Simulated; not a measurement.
# ClGaH4O: the cost of one run

All numbers below are computed with an electronic-structure code (RKS BLYP/def2-TZVP).

### 1 The starting structure

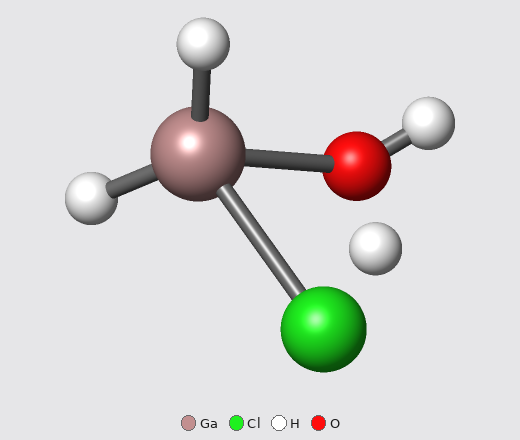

The starting structure, seen from a chosen angle (gallium pink, chlorine green, hydrogen white, oxygen red).

Coordinates:

```xyz
7

Ga   -1.0265   -0.1642    0.0189
Cl    0.8821   -1.8904    0.4767
H    -1.7406   -0.4468   -1.3138
H    -1.6567    0.3417    1.3415
H     1.2792   -0.2668   -0.0555
O     0.8560    0.8726   -0.4253
H     1.4064    1.5539   -0.0425
```

### 2 A restrained relaxation towards end A

Springs on the bonds that form and break draw the guess towards this end; the thresholds are loose.

input.yaml

```yaml
crystal:
  periodic: [false, false, false]
  atoms:
    - { symbol: Ga, position_ang: [-1.0265, -0.1642, 0.0189] }
    - { symbol: Cl, position_ang: [0.8821, -1.8904, 0.4767] }
    - { symbol: H, position_ang: [-1.7406, -0.4468, -1.3138] }
    - { symbol: H, position_ang: [-1.6567, 0.3417, 1.3415] }
    - { symbol: H, position_ang: [1.2792, -0.2668, -0.0555] }
    - { symbol: O, position_ang: [0.856, 0.8726, -0.4253] }
    - { symbol: H, position_ang: [1.4064, 1.5539, -0.0425] }
basis:
  gaussian: { orbitals: def2-TZVP }
hamiltonian:
  xc: blyp
relax:
  f_tol: 0.15
  max_steps: 25
  restrain:
    - { distance: [0, 5], at: 3.18, k: 30.0 }
    - { distance: [4, 1], at: 2.63, k: 30.0 }
    - { distance: [0, 1], at: 2.24, k: 30.0 }
    - { distance: [4, 5], at: 0.97, k: 30.0 }
```

Command:

```sh
> dft run input.yaml --threads 4 --pin off --max-ram 5120MiB --backend cpu --events-out ev --progress --plain --runs-dir out
```

**Question.** How long does this run take on 4 threads of Arm Neoverse N1, shared host, and how much memory does it need?

About 16 s, with a peak of 0.25 GiB.
